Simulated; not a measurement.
# AlH8NOSi2: single point in a Gaussian basis from a Python script

Aim: a single point in a Gaussian basis, for AlH8NOSi2, run from a script. SMILES: N[SiH2][SiH](O)[AlH2].

Computed with the Python package of the program. Level of theory: B3LYP/6-31G*.

## 1. The structure

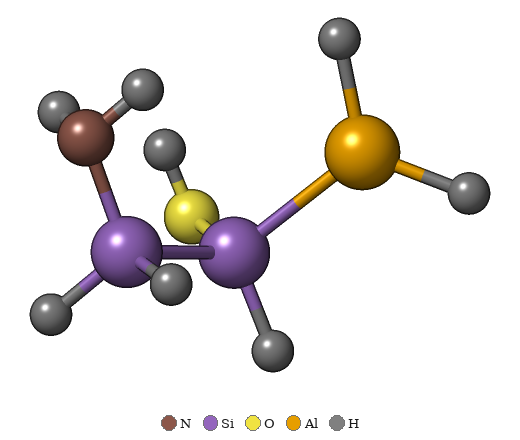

The structure that the script starts from, seen from a chosen angle (nitrogen brown, silicon purple, oxygen yellow, aluminium amber, hydrogen grey).

No structure file is read: the coordinates are typed or built in the script.

## 2. The script

Input file energy_alh8nosi2.py:

```python
# -*- coding: utf-8 -*-
'''Single point of AlH8NOSi2 in a Gaussian basis.'''

import dft


def main():
    alh8nosi2 = (
        dft.Crystal.molecule()
        .atom('N', [-1.9826, 0.3055, 0.8024])
        .atom('Si', [-0.8972, -1.032, 0.851])
        .atom('Si', [0.7379, -0.6927, -0.6147])
        .atom('O', [0.2073, -0.5588, -2.1933])
        .atom('Al', [1.9021, 1.2921, -0.0518])
        .atom('H', [-1.4747, 1.2264, 0.9924])
        .atom('H', [-2.3313, 0.4311, -0.1942])
        .atom('H', [-1.5662, -2.2504, 0.4958])
        .atom('H', [-0.3339, -1.1283, 2.2502])
        .atom('H', [1.7116, -1.8227, -0.5139])
        .atom('H', [-0.477, 0.2181, -2.1387])
        .atom('H', [3.4717, 1.2684, 0.3545])
        .atom('H', [1.0528, 2.7085, -0.025])
    )

    calculation = alh8nosi2.calculation()
    calculation = calculation.basis(gaussian='6-31G*')
    calculation = calculation.functional('b3lyp')
    res = calculation.run(threads=1)
    summary = res.report

    print(f'E = {summary["free_energy_ev"]:.6f} eV = {summary["free_energy_ev"] / 27.211386246:.7f} Ha')
    print('converged:', summary['converged'], ' doubts:', summary['published_state_doubts'] or 'none')

    state = summary['mean_field']['state']
    print(f'mean field: {state["energy"]["hartree"]:.7f} Ha, <S^2> = {abs(state["spin_squared"]):.4f}, stability: {state.get("stability", {}).get("kind")}')


if __name__ == '__main__':
    main()
```

## 3. Launch

On the command line:

```bash
python energy_alh8nosi2.py
```

The program printed:

```text
E = -26019.748961 eV = -956.2081375 Ha
converged: True  doubts: none
mean field: -956.2081375 Ha, <S^2> = 0.0000, stability: minimum
```

It took 8.7 s on 1 thread of Intel Xeon Platinum 8259CL at 2.50GHz (Skylake/Cascade Lake), shared host; peak memory 0.29 GiB.

Lines on the test bed's own set-up are left out of the output.

A comment line of the script is reworded here; the code is as run.

## 4. What the engine kept of the run

The report of the run holds:

| item | value |
| --- | --- |
| SCF cycles in all | 18 |
| orbitals | 103 |
| total energy (eV) | -26019.74896 |

## 5. The command-line twin

The engine's input of that run, saved to a file, gives the whole log.

Input file input.yaml:

```yaml
crystal:
  periodic: [false, false, false]
  atoms:
    - { symbol: "N", position_ang: [-1.9826, 0.3055, 0.8024] }
    - { symbol: Si, position_ang: [-0.8972, -1.032, 0.851] }
    - { symbol: Si, position_ang: [0.7379, -0.6927, -0.6147] }
    - { symbol: O, position_ang: [0.2073, -0.5588, -2.1933] }
    - { symbol: Al, position_ang: [1.9021, 1.2921, -0.0518] }
    - { symbol: H, position_ang: [-1.4747, 1.2264, 0.9924] }
    - { symbol: H, position_ang: [-2.3313, 0.4311, -0.1942] }
    - { symbol: H, position_ang: [-1.5662, -2.2504, 0.4958] }
    - { symbol: H, position_ang: [-0.3339, -1.1283, 2.2502] }
    - { symbol: H, position_ang: [1.7116, -1.8227, -0.5139] }
    - { symbol: H, position_ang: [-0.477, 0.2181, -2.1387] }
    - { symbol: H, position_ang: [3.4717, 1.2684, 0.3545] }
    - { symbol: H, position_ang: [1.0528, 2.7085, -0.025] }
basis:
  gaussian: { orbitals: "6-31G*" }
hamiltonian:
  xc: b3lyp
```

On the command line:

```bash
dft run input.yaml --threads 1 --pin off --max-ram 4096MiB --backend cpu --events-out ev --progress --plain --runs-dir out
```

The program printed:

```text
Warning: RAYON_NUM_THREADS=1 ignored (pool sized by the plan → 1); use --threads N
Engine: dft, x86_64-unknown-linux-gnu
Functional definition: B3LYP
  parameter a0 = 0.2
  parameter ax = 0.72
  parameter ac = 0.81
  exchange = (1 - a0 - ax)*slater_x + ax*b88_x + a0*exact_x
  correlation = (1 - ac)*vwn_rpa_c + ac*lyp_c
1012 factors; integrals over basis functions are off by at most 1.0e-3 eV
mean field evaluation 1: about -26010.2302 eV, gradient 7.0e1 eV
mean field evaluation 2: about -25954.5470 eV, gradient 1.4e2 eV
mean field evaluation 4: about -26019.2985 eV, gradient 1.1e1 eV
mean field evaluation 8: about -26019.7443 eV, gradient 1.2e0 eV
mean field evaluation 16: about -26019.7486 eV, gradient 2.0e-4 eV
mean field -26019.74864841 eV, -956.2081260100 hartree, gradient 3.6e-5 eV, S^2 0.000000; 0 other end points of the search recorded, 0 dependent functions left out
reference -26019.74896089 eV, -956.2081374936 hartree; 32, 32 occupied and 71, 71 virtual orbitals, 1012 factors
Total energy: -26019.74896089 eV, -956.2081374936 hartree
```

Run time: 5.8 s. Hardware: 1 thread of Intel Xeon Platinum 8259CL at 2.50GHz (Skylake/Cascade Lake), shared host; peak memory 0.25 GiB.

Script and command line differ by 0.000 meV in the energy.

## 6. Results

```
    quantity           value
total energy  -26019.7490 eV
```

**Reading.** The run converged in 18 cycles with 103 orbitals. The geometry is a force-field or estimated start, not a minimum of this method, and the basis set is short of its limit. b3lyp holds the VWN-RPA fit, as in Gaussian; the form of ORCA and Turbomole is b3lyp5.
